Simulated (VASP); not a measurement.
# Ca2Si: what the fields show

```xyz
12
Lattice="6.9994 0.0000 0.0000 0.0000 6.9994 0.0000 0.0000 0.0000 6.9994" Properties=species:S:1:pos:R:3 pbc="T T T"
Si    0.0000    0.0000    0.0000
Si    3.4997    3.4997    0.0000
Si    3.4997    0.0000    3.4997
Si    0.0000    3.4997    3.4997
Ca    1.7499    1.7499    1.7499
Ca    5.2496    5.2496    1.7499
Ca    5.2496    1.7499    5.2496
Ca    1.7499    5.2496    5.2496
Ca    5.2496    1.7499    1.7499
Ca    1.7499    5.2496    1.7499
Ca    1.7499    1.7499    5.2496
Ca    5.2496    5.2496    5.2496
```

Space group Fm-3m; a generated structure, not necessarily the stable one.

Level of theory: Kohn-Sham DFT of a periodic cell, LDA, VASP PAW LDA potentials, recommended (VASP).

The density is the valence pseudo-density of a PAW calculation; it isn't the true density close to the nuclei.

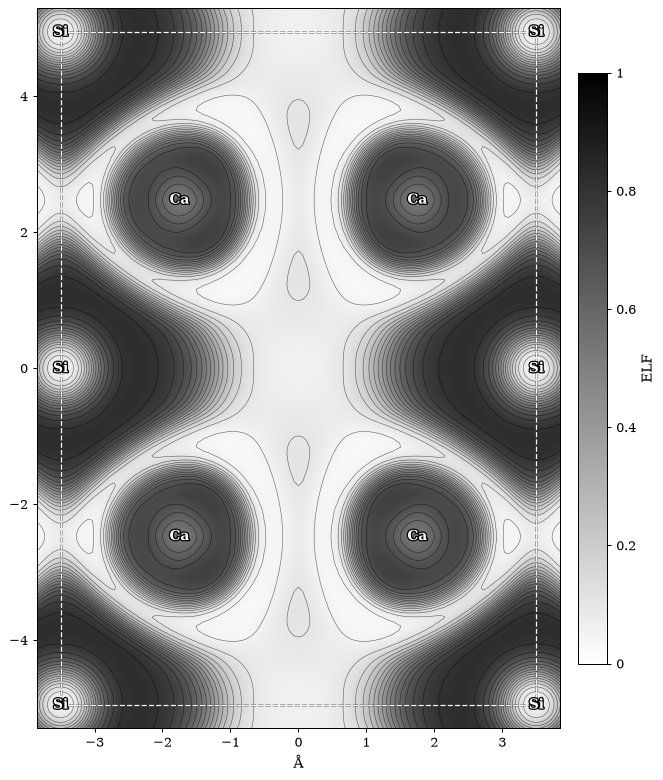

Figure 1. ELF on the (110) plane of the conventional cell.

### Interpret the plot.

- The section cuts through Si and Ca sites.
- Ca–Si (3.03 Å): the ELF peaks at about 0.80 in the valence shell of Si, 1.1 Å from its nucleus, and is about 0.45 at the midpoint.
- The features right at Ca lie inside the PAW spheres, where the map follows smoothed inner orbitals and isn't to be read closely.

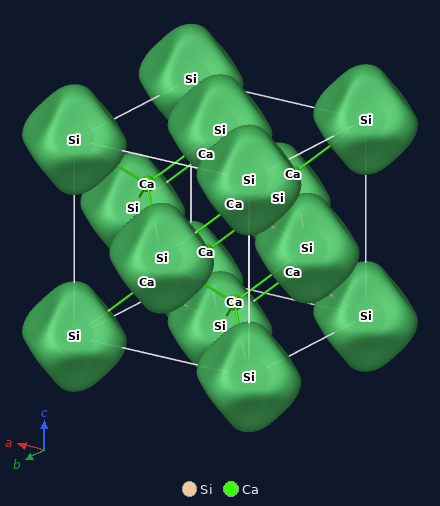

Figure 2. Isosurface of the ELF at 0.65 (green), seen at an oblique angle. Only the valence region is drawn (cores and ρ < 0.01 e/Å³ removed). Sticks mark near contacts.

### What do the ELF domains correspond to?

At this value the surface marks out four regions wrapped around Si (the valence shell of each), counted in one cell of 12 atoms. Any copies at cell faces, edges or corners count once.

### Does the calculation give a band gap?

It is gapped, with a Kohn–Sham gap of 0.38 eV on the k-point mesh, an upper bound to the gap of this method.

Run time: the LDA single point behind this (3 atoms in its input) took 12 s on one MPI rank of Intel Xeon Platinum 8488C (Sapphire Rapids). The command was `mpirun -np 1 vasp_std > vasp.out`. The host was shared, so the time is rough.
